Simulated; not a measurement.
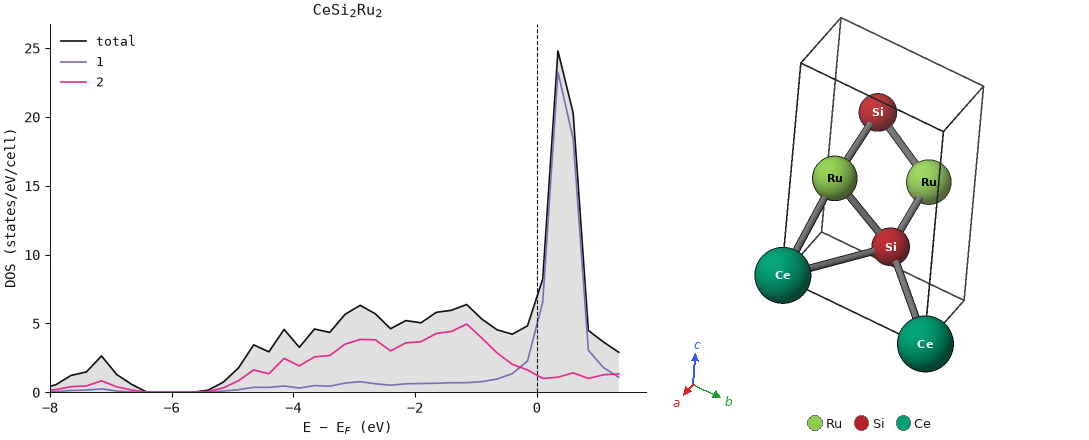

Density of states, beside the structure. Energies are counted from the Fermi level. The partial curves are projected on Löwdin-orthogonalised atomic shells.

System: CeSi2Ru2, space group P1 (No. 1), 5 atoms in the cell; a = 4.19 Å, b = 4.18 Å, c = 5.74 Å, α = 68.84°, β = 67.65°, γ = 89.36°.

DFT with LDA, PAW plane waves, 5×5×4 k mesh, 420 eV cutoff, Fermi-Dirac smearing of 0.029 eV.

Assign each number in the legend. The candidates: Ce, Ru.

1 is Ce; 2 is Ru.

Metal or insulator, and how many states lie at the Fermi level?

It is a metal. The density of states at the Fermi level isn't well fixed here: it changes fast, and within 0.3 eV it runs from 4.5 to 21 per eV and cell.

The run may have settled in a state above the lowest, so this need not be the ground state. Some starting moments didn't survive the run. The cell is at −8 GPa in this functional.

Cost: the run behind this (5 atoms in its input) took 3.1 min on 2 threads (processor not recorded). The program was a development build.
